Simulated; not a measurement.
## Run report: CClFGeN, frequency calculation

- system: CClFGeN, multiplicity 2, SMILES N#[C][Ge]([F])[Cl]
- method: HF/3-21G, UHF

The geometry was optimised with HF/3-21G. Figures and captions count atoms from 1; the log counts them from 0 in places.

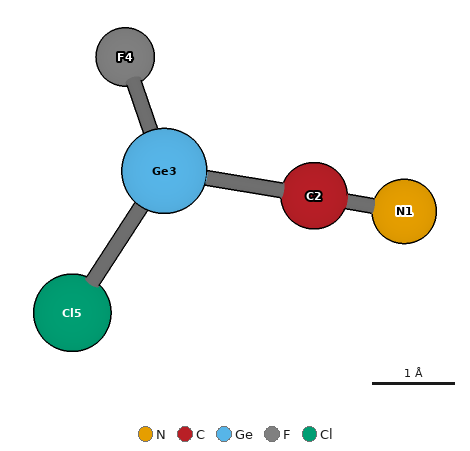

The structure (ball-and-stick view, seen on its broad side; atoms are numbered from 1 in the order of the input). Sticks mark near contacts. Bond lengths as drawn: Cl–Ge 2.22 Å, C–Ge 1.91 Å, C–N 1.14 Å and F–Ge 1.69 Å.

The input:
```yaml
crystal:
  periodic: [false, false, false]
  atoms:
    - symbol: N
      position_ang: [1.161669, -1.291549, 1.565391]
    - symbol: C
      position_ang: [0.662338, -0.769475, 0.680205]
    - symbol: Ge
      position_ang: [-0.103862, 0.084077, -0.850256]
    - symbol: F
      position_ang: [-1.726557, -0.367580, -0.926913]
    - symbol: Cl
      position_ang: [0.056112, 2.270926, -0.509926]
basis:
  gaussian:
    orbitals: 3-21G.json
magnetization:
  spin_polarized: true
  initial_magnetization: 1
hamiltonian:
  xc: hf
phonons:
  temperatures: {t_min: 298.15, t_max: 298.15, t_step: 1}
```

Launched with:
```bash
dft run job.yaml --threads 1 --pin off --max-ram 3480MiB --events-out events.jsonl --progress --plain --runs-dir runs
```

Output:
```
Functional definition: HF
  name "HF"
  exchange = exact_x
  correlation = 0
764 factors; integrals over basis functions are off by at most 9.0e-5 eV
mean field evaluation 1: about -73832.6368 eV, gradient 2.5e1 eV
mean field evaluation 2: about -73832.6516 eV, gradient 2.6e1 eV
mean field evaluation 4: about -73836.1466 eV, gradient 2.9e0 eV
mean field evaluation 8: about -73836.2496 eV, gradient 1.0e-1 eV
mean field evaluation 16: about -73835.0116 eV, gradient 5.8e0 eV
mean field evaluation 32: about -73836.2398 eV, gradient 1.9e-1 eV
mean field -73836.24981704 eV, -2713.4321327686 hartree, gradient 1.3e-5 eV, S^2 0.756515; 0 other end points of the search recorded, 0 dependent functions left out
the calculation of the forces begins
reference -73836.24981704 eV, -2713.4321327686 hartree; 36, 35 occupied and 27, 28 virtual orbitals, 764 factors
these checks for a lower state are left out or cut short: stability, starts, cluster_reference, orbital_swaps, neighbouring_geometries, increment
764 factors; integrals over basis functions are off by at most 9.0e-5 eV
mean field -73836.24972909 eV, -2713.4321295366 hartree, gradient 2.0e-6 eV, S^2 0.756662; 0 other end points of the search recorded, 0 dependent functions left out
[... from here on the field's lines of each further geometry are left out, up to the last ...]
the calculation of the forces begins
reference -73836.24981366 eV, -2713.4321326443 hartree; 36, 35 occupied and 27, 28 virtual orbitals, 764 factors
these checks for a lower state are left out or cut short: stability, starts, cluster_reference, orbital_swaps, neighbouring_geometries, increment
764 factors; integrals over basis functions are off by at most 8.9e-5 eV
mean field evaluation 256: about -73836.2338 eV, gradient 2.6e-5 eV
mean field -73836.24981318 eV, -2713.4321326268 hartree, gradient 2.1e-6 eV, S^2 0.756518; 0 other end points of the search recorded, 0 dependent functions left out
the calculation of the forces begins
reference -73836.24981318 eV, -2713.4321326268 hartree; 36, 35 occupied and 27, 28 virtual orbitals, 764 factors
Total energy: -73836.24981704 eV, -2713.4321327686 hartree
Atom 0 at     1.161669    -1.291549     1.565391 Å, force     0.000648     0.000679    -0.000242 eV/Å
Atom 1 at     0.662338    -0.769475     0.680205 Å, force    -0.001012    -0.000909     0.000032 eV/Å
Atom 2 at    -0.103862     0.084077    -0.850256 Å, force    -0.000335    -0.000738     0.000338 eV/Å
Atom 3 at    -1.726557    -0.367580    -0.926913 Å, force     0.000442    -0.000009    -0.000212 eV/Å
Atom 4 at     0.056112     2.270926    -0.509926 Å, force     0.000257     0.000977     0.000085 eV/Å
Dipole moment:     0.126953    -0.251832    -0.596677 e Å
Vibrations: 117.90 179.46 201.75 401.20 441.96 448.76 547.02 857.82 2516.38 cm⁻¹, zero-point energy 0.354115 eV
```

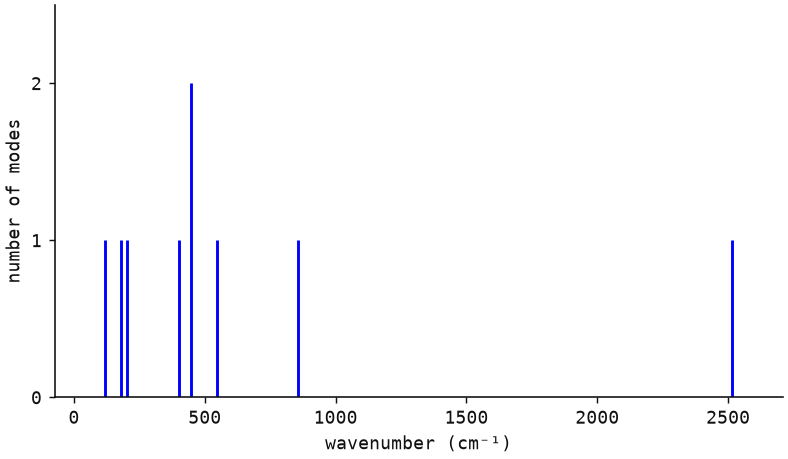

Harmonic vibrational wavenumbers from the force constants; neighbouring modes closer than 11 cm⁻¹ are counted in one stick. 9 modes from 118 to 2516 cm⁻¹, none imaginary.

Results in brief:

- outcome: converged
- total energy: −2713.432133 hartree
- basis functions: 63
- largest force: 0.001 eV/Å
- ⟨S²⟩: 0.757
- zero-point energy: 0.013013 hartree
- dipole moment: 3.17 D
- wavenumbers, lowest and highest: 118 and 2516 cm⁻¹
- hardware: 1 thread of Arm Neoverse V1, 112 GiB of memory available, shared host
- wall time: 54 s
- peak memory: 0.17 GiB
